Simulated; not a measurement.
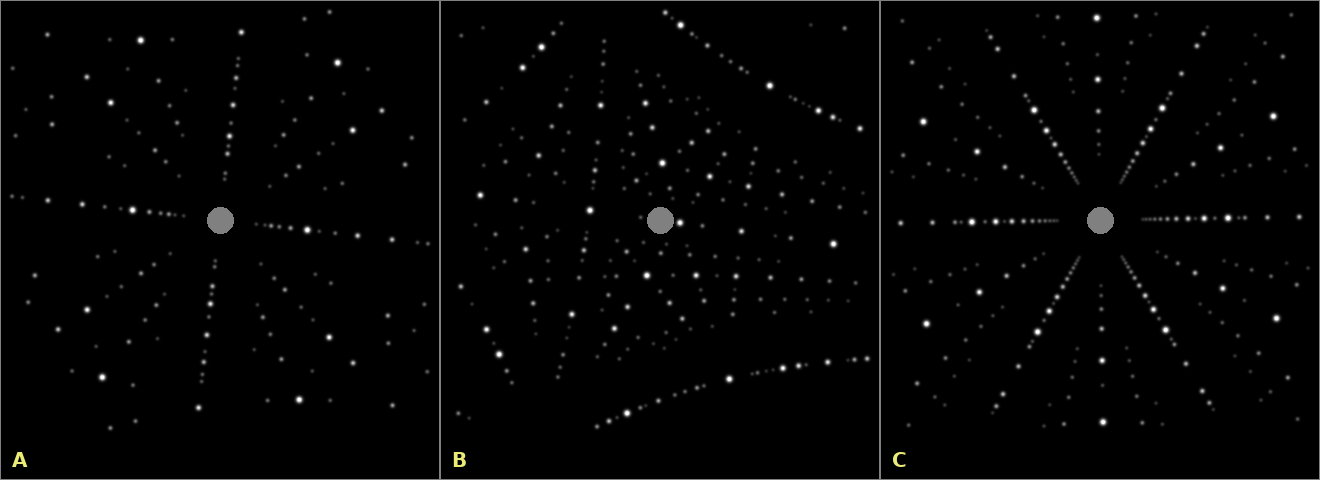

Simulated back-reflection Laue patterns (white X-rays, 0.45 to 2.2 Å, flat plate covering ±45° about the beam, kinematic intensities, seen from the source). Crystal: CmSe, space group P6_3/mmc (No. 194), a = 4.901 Å, c = 5.728 Å (hexagonal axes). Structure: the geometry relaxed at fixed volume with DFT PBEsol, scalar-relativistic, plane waves, PAW; the starting structure was generated, so it need not be a known form of this composition.

```csv
atom,site,symmetry,x,y,z
Cm,2c,-6m2,0.6667,0.3333,0.7500
Se,2d,-6m2,0.6667,0.3333,0.2500
```

> The directions [001], [101], [210] point towards the source, in some order. Which is which?

A: [210], symmetry 2mm (a twofold axis with two mirror lines). B: [101], symmetry m (one mirror line). C: [001], symmetry 6mm (a sixfold axis with mirror lines). The Laue class is 6/mmm.

Timing: the PBEsol fixed-volume relaxation behind this (4 atoms in its input) took 1.7 min of wall time on 4 threads (processor not recorded). The program was a development build.
